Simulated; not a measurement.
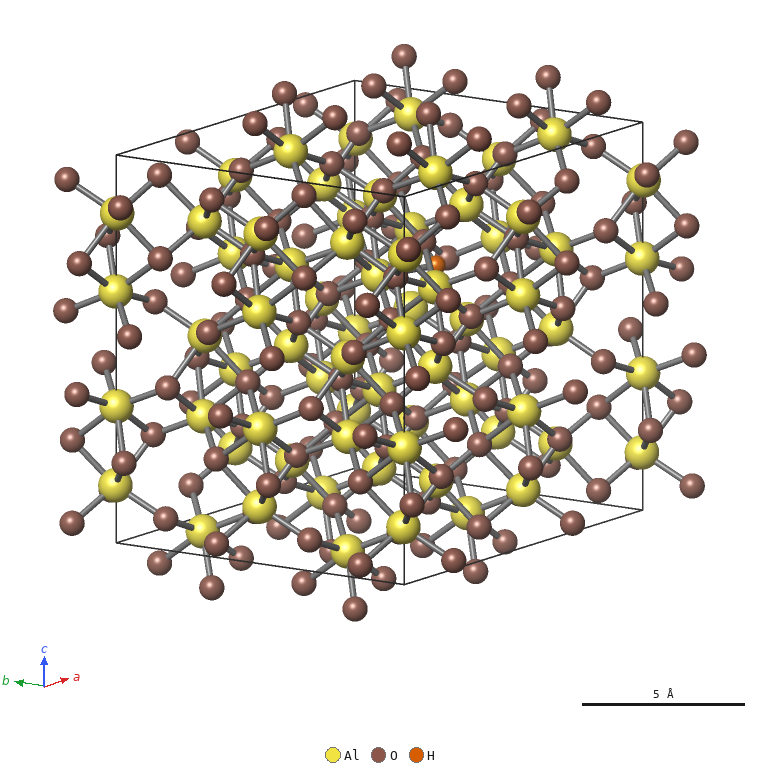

Fig. 1: The input geometry (ball-and-stick view of the cell of the calculation, seen at an oblique angle; bonded neighbours outside the cell are drawn too).

## Geometry relaxation, with input and output: Al48O71H (part 1 of 4)

Al48O71H (defect cell, 120 atoms in the cell), computed with DFT, PBEsol, PAW, plane waves.

## What the program printed
```
Pseudopotentials: kind: paw
Functional definition: PBEsol
  exchange = pbesol_x
  correlation = pbesol_c
Crystal: 120 atoms, lattice volume = 1027.400 Å³
Basis set: ecut = 420 eV, 20023 PW (Γ), exchange–correlation on 128×128×180 points (8 copies of the dense FFT grid, shifted against one another)
Bands: 407, of which v1, the nominal top of the filled ones, is band 286 counted from 1 (285 counted from 0)
Symmetry: 1 space group operations
k-points: 1
Non-local potential: Al, projectors of the file, l = 0: 2, l = 1: 2, l = 2: 1
Non-local potential: O, projectors of the file, l = 0: 2, l = 1: 2, l = 2: 1
Non-local potential: H, projectors of the file, l = 0: 2, l = 1: 1
PAW form: soft (Blöchl's): semilocal exchange-correlation on the pseudo side does not see the compensation charge
PAW frozen core: Al, regenerated for the run's functional, and the local potential with it (the file was generated under x = pbe(κ = 0.804, μ = 0.2195149727645171), c = pbe(β = 0.06672455060314922))
PAW frozen core: O, regenerated for the run's functional, and the local potential with it (the file was generated under x = pbe(κ = 0.804, μ = 0.2195149727645171), c = pbe(β = 0.06672455060314922))
PAW one-centre angular grid: Al, 110 points (default); XC on 64 Gauss nodes
PAW one-centre angular grid: O, 110 points (default); XC on 64 Gauss nodes
PAW one-centre angular grid: H, 110 points (default); XC on 64 Gauss nodes
Initial density: superposition of atomic densities (chi_scale 0.1, normalization cell, long waves kept (reshape's long-wave potential 0.29 eV rms))
Starting moments: Σ|m| = 1.001 μB on 7 of 120 sites
Initial wavefunctions: pseudopotential atomic-orbital guess
Functional: x = pbesol(κ = 0.804, μ = 0.12345679012345678), c = pbesol(β = 0.046)
SCF iter   1: F=—  HF=-65232.770935 eV  |F-HF|=—  |Δ(HF+E_count)|=         —  Δρ=5.73e-2 (↑5.73e-2 ↓5.72e-2)  dr2=1.32e2  dr2_m=9.44e-2  M=1.000 μB ∫|m|=1.049 μB  β_m=0.30  ethr=3.10e-3  ⟨swp⟩=6.0  Hψ=3391  notcnv=0  defer=170
preconditioner: auto → Resta (q_TF=auto, 2.474 Å⁻¹)  ε∞=3.3  [insulator: Δε(μ)=0.203 eV  Ē_g=18.131 eV  σ=0.010 eV  W_gap=1.00  n_scr=250 (ndim 8)  ℏωp=27.7 eV  f_vac=0.000  D(μ)=0.01/eV (n_scr^D=0)  ε∞_Penn≈3.3]
spin=Collinear: Resta preconditioning applied to the charge; magnetization (m = ρ↑ − ρ↓) channel mixes plain (no charge-response kernel on spin).
SCF iter   2: F=—  HF=-65202.630072 eV  |F-HF|=—  |Δ(HF+E_count)|=    3.01e1  Δρ=2.84e-2 (↑2.84e-2 ↓2.83e-2)  dr2=3.32e1  dr2_m=5.04e-2  M=1.000 μB ∫|m|=1.044 μB  β_m=0.30  ethr=3.10e-3  ⟨swp⟩=2.0  Hψ=1474  notcnv=0  defer=224
SCF iter   3: F=—  HF=-65194.042751 eV  |F-HF|=—  |Δ(HF+E_count)|=    8.59e0  Δρ=1.58e-2 (↑1.58e-2 ↓1.57e-2)  dr2=4.61e0  dr2_m=2.55e-2  M=1.000 μB ∫|m|=1.042 μB  β_m=0.30  ethr=3.10e-3  ⟨swp⟩=2.0  Hψ=1166  notcnv=0  defer=224
SCF iter   4: F=—  HF=-65193.054720 eV  |F-HF|=—  |Δ(HF+E_count)|=   9.88e-1  Δρ=2.10e-3 (↑1.96e-3 ↓2.10e-3)  dr2=7.78e-2  dr2_m=1.25e-2  M=1.000 μB ∫|m|=1.039 μB  β_m=0.30  ethr=8.07e-4  ⟨swp⟩=2.5  Hψ=952  notcnv=0  defer=233
SCF iter   5: F=—  HF=-65193.073596 eV  |F-HF|=—  |Δ(HF+E_count)|=   1.89e-2  Δρ=1.49e-3 (↑1.40e-3 ↓1.49e-3)  dr2=3.05e-2  dr2_m=6.94e-3  M=1.000 μB ∫|m|=1.042 μB  β_m=0.30  ethr=1.36e-5  ⟨swp⟩=3.0  Hψ=1189  notcnv=0  defer=233
SCF iter   6: F=—  HF=-65193.089841 eV  |F-HF|=—  |Δ(HF+E_count)|=   1.62e-2  Δρ=7.36e-4 (↑7.36e-4 ↓7.00e-4)  dr2=1.63e-3  dr2_m=4.05e-3  M=1.000 μB ∫|m|=1.041 μB  β_m=0.30  ethr=5.34e-6  ⟨swp⟩=3.0  Hψ=1025  notcnv=0  defer=233
SCF iter   7: F=—  HF=-65193.097018 eV  |F-HF|=—  |Δ(HF+E_count)|=   7.18e-3  Δρ=5.26e-4 (↑5.26e-4 ↓4.85e-4)  dr2=5.72e-4  dr2_m=2.30e-3  M=1.000 μB ∫|m|=1.043 μB  β_m=0.30  ethr=2.85e-7  ⟨swp⟩=3.0  Hψ=1020  notcnv=0  defer=233
Mixer restart at iter 7: flushing history
spin-set hold released at iteration 7 (site moments contracting): the magnetisation degrees of freedom join the quasi-Newton model from the next iteration; the mixer history was flushed
SCF iter   8: F=—  HF=-65193.099935 eV  |F-HF|=—  |Δ(HF+E_count)|=   2.92e-3  Δρ=3.94e-4 (↑3.94e-4 ↓3.65e-4)  dr2=3.29e-4  dr2_m=1.30e-3  M=1.000 μB ∫|m|=1.044 μB  β_m=0.65  ethr=1.00e-7  ⟨swp⟩=3.0  Hψ=1136  notcnv=0  defer=233
SCF iter   9: F=—  HF=-65193.103845 eV  |F-HF|=—  |Δ(HF+E_count)|=   3.91e-3  Δρ=2.75e-5 (↑2.75e-5 ↓2.67e-5)  dr2=1.39e-5  dr2_m=3.62e-6  M=1.000 μB ∫|m|=1.051 μB  β_m=0.80  ethr=5.76e-8  ⟨swp⟩=3.0  Hψ=1590  notcnv=0  defer=233
SCF iter  10: F=—  HF=-65193.103853 eV  |F-HF|=—  |Δ(HF+E_count)|=   7.93e-6  Δρ=1.28e-5 (↑1.16e-5 ↓1.28e-5)  dr2=4.51e-6  dr2_m=2.13e-7  M=1.000 μB ∫|m|=1.051 μB  β_m=0.76  ethr=2.43e-9  ⟨swp⟩=18.0  Hψ=6028  notcnv=0
SCF iter  11: F=-65193.103852 eV  HF=-65193.103852 eV  |F-HF|=1.15e-8  |Δ(HF+E_count)|=   3.61e-7  Δρ=3.50e-6 (↑3.50e-6 ↓3.04e-6)  dr2=2.88e-7  dr2_m=2.28e-8  M=1.000 μB ∫|m|=1.051 μB  ethr=7.89e-10  ⟨swp⟩=4.0  Hψ=2021  notcnv=0
SCF 1 converged in 11 iterations: F = -65193.103852 eV  dr2 = 2.88e-7
  greatest PAW one-centre occupation: 0.863 electrons in one spin orbital (limit 2), on the O atom at site 98 (counted from 0), in its partial waves of l = 0
relax step   1: F+E_penalty+E_count = -65193.10385235 eV  Δ(F+E_penalty+E_count) = +0.000e0 eV  max|allowed force component| = 1.859e0 eV/Å  Δτ_max = 0.0000 Å  (11 SCF iters, dr2 threshold 2.25e-5 eV, accepted)
Initial density: handed on by an earlier stage of this run
Starting moments: Σ|m| = 1.001 μB on 7 of 120 sites; this step starts from the density that it was given
Initial wavefunctions: those handed on with the density
iter 1 solved again at ethr=3.69e-5 eV; its pass at ethr=3.10e-3 eV (dr2=2.11e-1 eV) is discarded
SCF iter   1: F=—  HF=-65194.318304 eV  |F-HF|=—  |Δ(HF+E_count)|=         —  Δρ=2.79e-3 (↑2.79e-3 ↓2.04e-3)  dr2=2.17e-1  dr2_m=6.51e-3  M=1.000 μB ∫|m|=1.044 μB  β_m=0.30  ethr=3.69e-5  ⟨swp⟩=2.0  Hψ=2100  notcnv=0  defer=233
preconditioner: auto → Resta (q_TF=auto, 2.474 Å⁻¹)  ε∞=3.6  [insulator: Δε(μ)=0.894 eV  Ē_g=17.290 eV  σ=0.010 eV  W_gap=1.00  n_scr=250 (ndim 8)  ℏωp=27.7 eV  f_vac=0.000  D(μ)=0.00/eV (n_scr^D=0)  ε∞_Penn≈3.6]
spin=Collinear: Resta preconditioning applied to the charge; magnetization (m = ρ↑ − ρ↓) channel mixes plain (no charge-response kernel on spin).
SCF iter   2: F=—  HF=-65194.286602 eV  |F-HF|=—  |Δ(HF+E_count)|=   3.17e-2  Δρ=2.00e-3 (↑2.00e-3 ↓1.44e-3)  dr2=1.10e-1  dr2_m=3.49e-3  M=1.000 μB ∫|m|=1.044 μB  β_m=0.65  ethr=3.69e-5  ⟨swp⟩=2.0  Hψ=594  notcnv=0  defer=233
SCF iter   3: F=—  HF=-65194.256427 eV  |F-HF|=—  |Δ(HF+E_count)|=   3.02e-2  Δρ=2.65e-4 (↑2.65e-4 ↓2.39e-4)  dr2=2.14e-3  dr2_m=2.21e-5  M=1.000 μB ∫|m|=1.045 μB  β_m=0.64  ethr=1.93e-5  ⟨swp⟩=3.0  Hψ=1027  notcnv=0  defer=233
SCF iter   4: F=—  HF=-65194.256733 eV  |F-HF|=—  |Δ(HF+E_count)|=   3.06e-4  Δρ=9.40e-5 (↑9.40e-5 ↓9.36e-5)  dr2=3.14e-4  dr2_m=2.58e-6  M=1.000 μB ∫|m|=1.045 μB  β_m=0.74  ethr=3.75e-7  ⟨swp⟩=2.0  Hψ=1190  notcnv=0  defer=233
iter 5 did not close the SCF: its close was put off for a magnetic moment that had not settled (scf_convergence_deferred on its scf_iter line)
SCF iter   5: F=-65194.256669 eV  HF=-65194.256679 eV  |F-HF|=9.49e-6  |Δ(HF+E_count)|=   5.40e-5  Δρ=2.55e-5 (↑2.51e-5 ↓2.55e-5)  dr2=2.08e-5  dr2_m=6.04e-7  M=1.000 μB ∫|m|=1.045 μB  β_m=0.77  ethr=1.75e-8  ⟨swp⟩=14.5  Hψ=4773  notcnv=0
relax step   2: F+E_penalty+E_count = -65194.25667683 eV  Δ(F+E_penalty+E_count) = -1.153e0 eV  max|allowed force component| = 1.050e0 eV/Å  Δτ_max = 0.1981 Å  (6 SCF iters, dr2 threshold 1.00e-4 eV, accepted)
preconditioner: auto → Resta (q_TF=auto, 2.474 Å⁻¹)  ε∞=3.6  [insulator: Δε(μ)=0.920 eV  Ē_g=17.300 eV  σ=0.010 eV  W_gap=1.00  n_scr=250 (ndim 8)  ℏωp=27.7 eV  f_vac=0.000  D(μ)=0.00/eV (n_scr^D=0)  ε∞_Penn≈3.6]
spin=Collinear: Resta preconditioning applied to the charge; magnetization (m = ρ↑ − ρ↓) channel mixes plain (no charge-response kernel on spin).
relax step   3: F+E_penalty+E_count = -65194.89397579 eV  Δ(F+E_penalty+E_count) = -6.373e-1 eV  max|allowed force component| = 6.002e-1 eV/Å  Δτ_max = 0.1949 Å  (6 SCF iters, dr2 threshold 6.89e-5 eV, accepted)
preconditioner: auto → Resta (q_TF=auto, 2.474 Å⁻¹)  ε∞=3.6  [insulator: Δε(μ)=0.990 eV  Ē_g=17.299 eV  σ=0.010 eV  W_gap=1.00  n_scr=250 (ndim 8)  ℏωp=27.7 eV  f_vac=0.000  D(μ)=0.00/eV (n_scr^D=0)  ε∞_Penn≈3.6]
spin=Collinear: Resta preconditioning applied to the charge; magnetization (m = ρ↑ − ρ↓) channel mixes plain (no charge-response kernel on spin).
relax step   4: F+E_penalty+E_count = -65195.05283405 eV  Δ(F+E_penalty+E_count) = -1.589e-1 eV  max|allowed force component| = 5.220e-1 eV/Å  Δτ_max = 0.1169 Å  (6 SCF iters, dr2 threshold 1.00e-4 eV, accepted)
preconditioner: auto → Resta (q_TF=auto, 2.474 Å⁻¹)  ε∞=3.6  [insulator: Δε(μ)=0.968 eV  Ē_g=17.313 eV  σ=0.010 eV  W_gap=1.00  n_scr=250 (ndim 8)  ℏωp=27.7 eV  f_vac=0.000  D(μ)=0.00/eV (n_scr^D=0)  ε∞_Penn≈3.6]
spin=Collinear: Resta preconditioning applied to the charge; magnetization (m = ρ↑ − ρ↓) channel mixes plain (no charge-response kernel on spin).
relax step   5: F+E_penalty+E_count = -65195.14789500 eV  Δ(F+E_penalty+E_count) = -9.506e-2 eV  max|allowed force component| = 3.960e-1 eV/Å  Δτ_max = 0.2000 Å  (6 SCF iters, dr2 threshold 8.90e-5 eV, accepted)
preconditioner: auto → Resta (q_TF=auto, 2.474 Å⁻¹)  ε∞=3.6  [insulator: Δε(μ)=0.963 eV  Ē_g=17.307 eV  σ=0.010 eV  W_gap=1.00  n_scr=250 (ndim 8)  ℏωp=27.7 eV  f_vac=0.000  D(μ)=0.00/eV (n_scr^D=0)  ε∞_Penn≈3.6]
spin=Collinear: Resta preconditioning applied to the charge; magnetization (m = ρ↑ − ρ↓) channel mixes plain (no charge-response kernel on spin).
relax step   6: F+E_penalty+E_count = -65195.21331635 eV  Δ(F+E_penalty+E_count) = -6.542e-2 eV  max|allowed force component| = 2.104e-1 eV/Å  Δτ_max = 0.1181 Å  (5 SCF iters, dr2 threshold 9.03e-5 eV, accepted)
preconditioner: auto → Resta (q_TF=auto, 2.474 Å⁻¹)  ε∞=3.6  [insulator: Δε(μ)=0.928 eV  Ē_g=17.310 eV  σ=0.010 eV  W_gap=1.00  n_scr=250 (ndim 8)  ℏωp=27.7 eV  f_vac=0.000  D(μ)=0.00/eV (n_scr^D=0)  ε∞_Penn≈3.6]
spin=Collinear: Resta preconditioning applied to the charge; magnetization (m = ρ↑ − ρ↓) channel mixes plain (no charge-response kernel on spin).
relax step   7: F+E_penalty+E_count = -65195.26902669 eV  Δ(F+E_penalty+E_count) = -5.571e-2 eV  max|allowed force component| = 2.304e-1 eV/Å  Δτ_max = 0.1951 Å  (7 SCF iters, dr2 threshold 1.25e-5 eV, accepted)
preconditioner: auto → Resta (q_TF=auto, 2.474 Å⁻¹)  ε∞=3.6  [insulator: Δε(μ)=0.914 eV  Ē_g=17.313 eV  σ=0.010 eV  W_gap=1.00  n_scr=250 (ndim 8)  ℏωp=27.7 eV  f_vac=0.000  D(μ)=0.00/eV (n_scr^D=0)  ε∞_Penn≈3.6]
spin=Collinear: Resta preconditioning applied to the charge; magnetization (m = ρ↑ − ρ↓) channel mixes plain (no charge-response kernel on spin).
relax step   8: F+E_penalty+E_count = -65195.33741333 eV  Δ(F+E_penalty+E_count) = -6.839e-2 eV  max|allowed force component| = 2.535e-1 eV/Å  Δτ_max = 0.1952 Å  (7 SCF iters, dr2 threshold 1.50e-5 eV, accepted)
preconditioner: auto → Resta (q_TF=auto, 2.474 Å⁻¹)  ε∞=3.6  [insulator: Δε(μ)=0.956 eV  Ē_g=17.316 eV  σ=0.010 eV  W_gap=1.00  n_scr=250 (ndim 8)  ℏωp=27.7 eV  f_vac=0.000  D(μ)=0.00/eV (n_scr^D=0)  ε∞_Penn≈3.6]
spin=Collinear: Resta preconditioning applied to the charge; magnetization (m = ρ↑ − ρ↓) channel mixes plain (no charge-response kernel on spin).
relax step   9: F+E_penalty+E_count = -65195.41038318 eV  Δ(F+E_penalty+E_count) = -7.297e-2 eV  max|allowed force component| = 2.928e-1 eV/Å  Δτ_max = 0.1914 Å  (6 SCF iters, dr2 threshold 6.43e-5 eV, accepted)
preconditioner: auto → Resta (q_TF=auto, 2.474 Å⁻¹)  ε∞=3.6  [insulator: Δε(μ)=1.048 eV  Ē_g=17.315 eV  σ=0.010 eV  W_gap=1.00  n_scr=250 (ndim 8)  ℏωp=27.7 eV  f_vac=0.000  D(μ)=0.00/eV (n_scr^D=0)  ε∞_Penn≈3.6]
spin=Collinear: Resta preconditioning applied to the charge; magnetization (m = ρ↑ − ρ↓) channel mixes plain (no charge-response kernel on spin).
relax step  10: F+E_penalty+E_count = -65195.42954255 eV  Δ(F+E_penalty+E_count) = -1.916e-2 eV  max|allowed force component| = 3.203e-1 eV/Å  Δτ_max = 0.1252 Å  (5 SCF iters, dr2 threshold 8.57e-5 eV, accepted)
preconditioner: auto → Resta (q_TF=auto, 2.474 Å⁻¹)  ε∞=3.6  [insulator: Δε(μ)=1.096 eV  Ē_g=17.314 eV  σ=0.010 eV  W_gap=1.00  n_scr=250 (ndim 8)  ℏωp=27.7 eV  f_vac=0.000  D(μ)=0.00/eV (n_scr^D=0)  ε∞_Penn≈3.6]
spin=Collinear: Resta preconditioning applied to the charge; magnetization (m = ρ↑ − ρ↓) channel mixes plain (no charge-response kernel on spin).
relax step  11: F+E_penalty+E_count = -65195.46881285 eV  Δ(F+E_penalty+E_count) = -3.927e-2 eV  max|allowed force component| = 1.414e-1 eV/Å  Δτ_max = 0.0601 Å  (5 SCF iters, dr2 threshold 1.00e-4 eV, accepted)
preconditioner: auto → Resta (q_TF=auto, 2.474 Å⁻¹)  ε∞=3.6  [insulator: Δε(μ)=1.053 eV  Ē_g=17.318 eV  σ=0.010 eV  W_gap=1.00  n_scr=250 (ndim 8)  ℏωp=27.7 eV  f_vac=0.000  D(μ)=0.00/eV (n_scr^D=0)  ε∞_Penn≈3.6]
spin=Collinear: Resta preconditioning applied to the charge; magnetization (m = ρ↑ − ρ↓) channel mixes plain (no charge-response kernel on spin).
relax step  12: F+E_penalty+E_count = -65195.42740563 eV  Δ(F+E_penalty+E_count) = +4.141e-2 eV  max|allowed force component| = 4.335e-1 eV/Å  Δτ_max = 0.2000 Å  (7 SCF iters, dr2 threshold 3.90e-6 eV, rejected (line search))
preconditioner: auto → Resta (q_TF=auto, 2.474 Å⁻¹)  ε∞=3.6  [insulator: Δε(μ)=1.064 eV  Ē_g=17.315 eV  σ=0.010 eV  W_gap=1.00  n_scr=250 (ndim 8)  ℏωp=27.7 eV  f_vac=0.000  D(μ)=0.00/eV (n_scr^D=0)  ε∞_Penn≈3.6]
spin=Collinear: Resta preconditioning applied to the charge; magnetization (m = ρ↑ − ρ↓) channel mixes plain (no charge-response kernel on spin).
relax step  13: F+E_penalty+E_count = -65195.47944167 eV  Δ(F+E_penalty+E_count) = -1.063e-2 eV  max|allowed force component| = 5.335e-2 eV/Å  Δτ_max = 0.0374 Å  (9 SCF iters, accepted)
preconditioner: auto → Resta (q_TF=auto, 2.474 Å⁻¹)  ε∞=3.6  [insulator: Δε(μ)=1.089 eV  Ē_g=17.314 eV  σ=0.010 eV  W_gap=1.00  n_scr=250 (ndim 8)  ℏωp=27.7 eV  f_vac=0.000  D(μ)=0.00/eV (n_scr^D=0)  ε∞_Penn≈3.6]
spin=Collinear: Resta preconditioning applied to the charge; magnetization (m = ρ↑ − ρ↓) channel mixes plain (no charge-response kernel on spin).
SCF iter   6: F=-65195.479818 eV  HF=-65195.479818 eV  |F-HF|=2.81e-8  |Δ(HF+E_count)|=   3.16e-8  Δρ=1.56e-6 (↑1.56e-6 ↓1.47e-6)  dr2=5.91e-8  dr2_m=1.98e-9  M=1.000 μB ∫|m|=1.046 μB  β_m=0.73  ethr=1.75e-11  ⟨swp⟩=13.0  Hψ=3812  notcnv=0
SCF iter   7: F=-65195.479818 eV  HF=-65195.479818 eV  |F-HF|=5.31e-10  |Δ(HF+E_count)|=   3.31e-9  Δρ=4.44e-7 (↑4.44e-7 ↓3.48e-7)  dr2=5.24e-9  dr2_m=3.90e-10  M=1.000 μB ∫|m|=1.046 μB  ethr=1.03e-11  ⟨swp⟩=1.0  Hψ=1931  notcnv=0
SCF 14 converged in 7 iterations: F = -65195.479818 eV  dr2 = 5.24e-9
  greatest PAW one-centre occupation: 0.867 electrons in one spin orbital (limit 2), on the O atom at site 114 (counted from 0), in its partial waves of l = 0
relax step  14: F+E_penalty+E_count = -65195.47981762 eV  Δ(F+E_penalty+E_count) = -3.760e-4 eV  max|allowed force component| = 6.603e-2 eV/Å  Δτ_max = 0.0178 Å  (7 SCF iters, accepted)
SCF iter   1: F=—  HF=-65195.478336 eV  |F-HF|=—  |Δ(HF+E_count)|=         —  Δρ=3.17e-4 (↑3.17e-4 ↓3.16e-4)  dr2=3.72e-3  dr2_m=8.47e-5  M=1.000 μB ∫|m|=1.047 μB  β_m=0.30  ethr=6.70e-6  ⟨swp⟩=3.0  Hψ=1550  notcnv=0  defer=227
preconditioner: auto → Resta (q_TF=auto, 2.474 Å⁻¹)  ε∞=3.6  [insulator: Δε(μ)=1.095 eV  Ē_g=17.315 eV  σ=0.010 eV  W_gap=1.00  n_scr=250 (ndim 8)  ℏωp=27.7 eV  f_vac=0.000  D(μ)=0.00/eV (n_scr^D=0)  ε∞_Penn≈3.6]
spin=Collinear: Resta preconditioning applied to the charge; magnetization (m = ρ↑ − ρ↓) channel mixes plain (no charge-response kernel on spin).
SCF iter   2: F=—  HF=-65195.477836 eV  |F-HF|=—  |Δ(HF+E_count)|=   5.00e-4  Δρ=2.27e-4 (↑2.26e-4 ↓2.27e-4)  dr2=1.88e-3  dr2_m=4.49e-5  M=1.000 μB ∫|m|=1.046 μB  β_m=0.65  ethr=6.51e-7  ⟨swp⟩=1.5  Hψ=939  notcnv=0  defer=227
SCF iter   3: F=—  HF=-65195.478080 eV  |F-HF|=—  |Δ(HF+E_count)|=   2.44e-4  Δρ=3.61e-5 (↑3.61e-5 ↓3.60e-5)  dr2=3.74e-5  dr2_m=5.41e-7  M=1.000 μB ∫|m|=1.046 μB  β_m=0.62  ethr=3.30e-7  ⟨swp⟩=2.0  Hψ=1024  notcnv=0  defer=227
SCF iter   4: F=—  HF=-65195.479325 eV  |F-HF|=—  |Δ(HF+E_count)|=   1.24e-3  Δρ=1.32e-5 (↑1.32e-5 ↓1.23e-5)  dr2=5.31e-6  dr2_m=1.24e-7  M=1.000 μB ∫|m|=1.046 μB  β_m=0.75  ethr=6.56e-9  ⟨swp⟩=2.0  Hψ=1106  notcnv=0  defer=227
SCF iter   5: F=—  HF=-65195.479325 eV  |F-HF|=—  |Δ(HF+E_count)|=   4.19e-7  Δρ=3.42e-6 (↑3.37e-6 ↓3.42e-6)  dr2=3.96e-7  dr2_m=5.06e-9  M=1.000 μB ∫|m|=1.046 μB  β_m=0.76  ethr=9.29e-10  ⟨swp⟩=2.0  Hψ=1014  notcnv=0  defer=227
SCF iter   6: F=-65195.479325 eV  HF=-65195.479325 eV  |F-HF|=3.87e-8  |Δ(HF+E_count)|=   2.61e-8  Δρ=1.56e-6 (↑1.56e-6 ↓1.56e-6)  dr2=6.75e-8  dr2_m=4.95e-10  M=1.000 μB ∫|m|=1.046 μB  ethr=1.75e-11  ⟨swp⟩=13.0  Hψ=3815  notcnv=0
SCF 15 converged in 6 iterations: F = -65195.479325 eV  dr2 = 6.75e-8
relax step  15: F+E_penalty+E_count = -65195.47932456 eV  Δ(F+E_penalty+E_count) = +4.931e-4 eV  max|allowed force component| = 6.734e-2 eV/Å  Δτ_max = 0.0218 Å  (6 SCF iters, rejected (line search))
SCF iter   1: F=—  HF=-65195.479521 eV  |F-HF|=—  |Δ(HF+E_count)|=         —  Δρ=2.47e-4 (↑2.47e-4 ↓2.36e-4)  dr2=2.15e-3  dr2_m=4.50e-5  M=1.000 μB ∫|m|=1.046 μB  β_m=0.30  ethr=3.21e-6  ⟨swp⟩=3.0  Hψ=1818  notcnv=0  defer=227
preconditioner: auto → Resta (q_TF=auto, 2.474 Å⁻¹)  ε∞=3.6  [insulator: Δε(μ)=1.094 eV  Ē_g=17.314 eV  σ=0.010 eV  W_gap=1.00  n_scr=250 (ndim 8)  ℏωp=27.7 eV  f_vac=0.000  D(μ)=0.00/eV (n_scr^D=0)  ε∞_Penn≈3.6]
spin=Collinear: Resta preconditioning applied to the charge; magnetization (m = ρ↑ − ρ↓) channel mixes plain (no charge-response kernel on spin).
SCF iter   2: F=—  HF=-65195.479226 eV  |F-HF|=—  |Δ(HF+E_count)|=   2.94e-4  Δρ=1.74e-4 (↑1.74e-4 ↓1.70e-4)  dr2=1.08e-3  dr2_m=2.29e-5  M=1.000 μB ∫|m|=1.046 μB  β_m=0.65  ethr=3.77e-7  ⟨swp⟩=2.0  Hψ=940  notcnv=0  defer=227
SCF iter   3: F=—  HF=-65195.479728 eV  |F-HF|=—  |Δ(HF+E_count)|=   5.01e-4  Δρ=2.47e-5 (↑2.43e-5 ↓2.47e-5)  dr2=1.82e-5  dr2_m=2.78e-7  M=1.000 μB ∫|m|=1.046 μB  β_m=0.62  ethr=1.89e-7  ⟨swp⟩=2.5  Hψ=1020  notcnv=0  defer=227
SCF iter   4: F=—  HF=-65195.480913 eV  |F-HF|=—  |Δ(HF+E_count)|=   1.19e-3  Δρ=8.83e-6 (↑8.83e-6 ↓8.46e-6)  dr2=2.44e-6  dr2_m=7.59e-8  M=1.000 μB ∫|m|=1.046 μB  β_m=0.74  ethr=3.19e-9  ⟨swp⟩=2.5  Hψ=1125  notcnv=0  defer=227
SCF iter   5: F=—  HF=-65195.480913 eV  |F-HF|=—  |Δ(HF+E_count)|=   1.49e-7  Δρ=2.16e-6 (↑2.16e-6 ↓2.11e-6)  dr2=1.58e-7  dr2_m=4.74e-9  M=1.000 μB ∫|m|=1.046 μB  β_m=0.78  ethr=4.28e-10  ⟨swp⟩=2.0  Hψ=1014  notcnv=0  defer=227
SCF iter   6: F=-65195.480913 eV  HF=-65195.480913 eV  |F-HF|=2.37e-8  |Δ(HF+E_count)|=   8.77e-9  Δρ=1.14e-6 (↑1.14e-6 ↓1.13e-6)  dr2=3.54e-8  dr2_m=4.84e-10  M=1.000 μB ∫|m|=1.046 μB  ethr=1.75e-11  ⟨swp⟩=12.0  Hψ=3480  notcnv=0
SCF 16 converged in 6 iterations: F = -65195.480913 eV  dr2 = 3.54e-8
relax step  16: F+E_penalty+E_count = -65195.48091312 eV  Δ(F+E_penalty+E_count) = -1.095e-3 eV  max|allowed force component| = 7.240e-3 eV/Å  Δτ_max = 0.0055 Å  (6 SCF iters, accepted)
```

Time and hardware: the PBEsol relaxation behind this (120 atoms in its input) took 58 s on one NVIDIA H100 GPU, with 4 threads of AMD EPYC 7R13. Command: `dft run in.yaml --threads 4 --pin off --max-ram 42750MiB --runs-dir r --events-out ev --progress --plain --backend cuda --devices 0, --max-vram 37GiB`. The host was shared, and the program was a development build.
